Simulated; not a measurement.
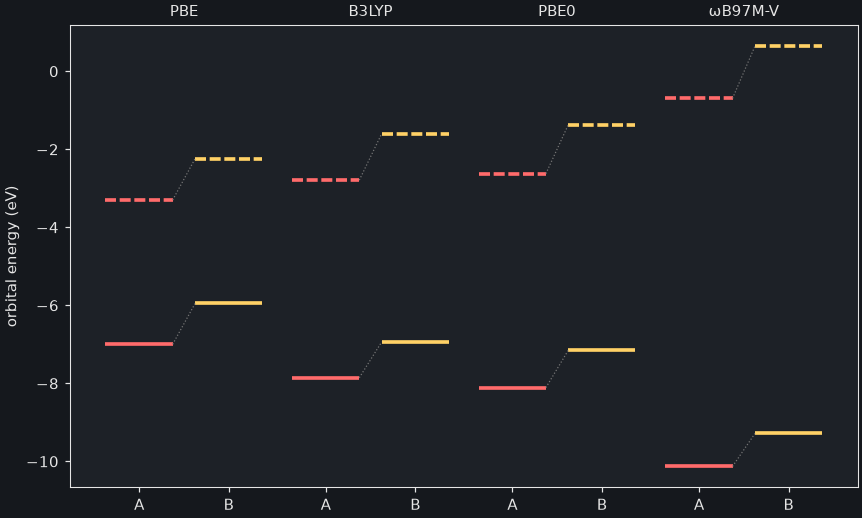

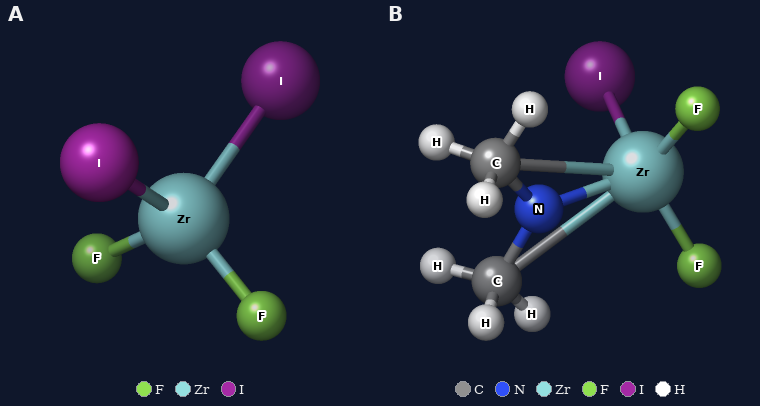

One change: A, ZrI₂F₂ (SMILES [F][Zr]([F])([I])[I]), becomes B, C₂H₆F₂INZr (SMILES C[N](C)[Zr]([F])([F])[I]). I on Zr is replaced by C₂H₆N (bound through N). HOMO (solid) and LUMO (dashed) computed in def2-TZVPP at PBE0-D4/def2-TZVP geometries, both minima by their frequencies, gas phase. Empty levels above zero depend strongly on the basis.

### What does the change do to HOMO and LUMO?

PBE: the HOMO rises by 1.05 eV, the LUMO rises by 1.06 eV, and the separation goes from 3.70 to 3.71 eV. B3LYP: the HOMO rises by 0.92 eV, the LUMO rises by 1.19 eV, and the separation goes from 5.06 to 5.34 eV. PBE0: the HOMO rises by 0.96 eV, the LUMO rises by 1.25 eV, and the separation goes from 5.49 to 5.78 eV. ωB97M-V: the HOMO rises by 0.84 eV, the LUMO rises by 1.34 eV, and the separation goes from 9.43 to 9.93 eV.

### Do the functionals agree on the effect?

They agree on the direction for both levels; the HOMO shift lies between 0.84 and 1.05 eV and the LUMO shift between 1.06 and 1.34 eV, while the separations themselves differ by up to 6.2 eV between functionals.

Known limits of this run: core potentials past krypton; spin-orbit coupling is left out, and with I it can shift these values; one conformer of each flexible molecule.
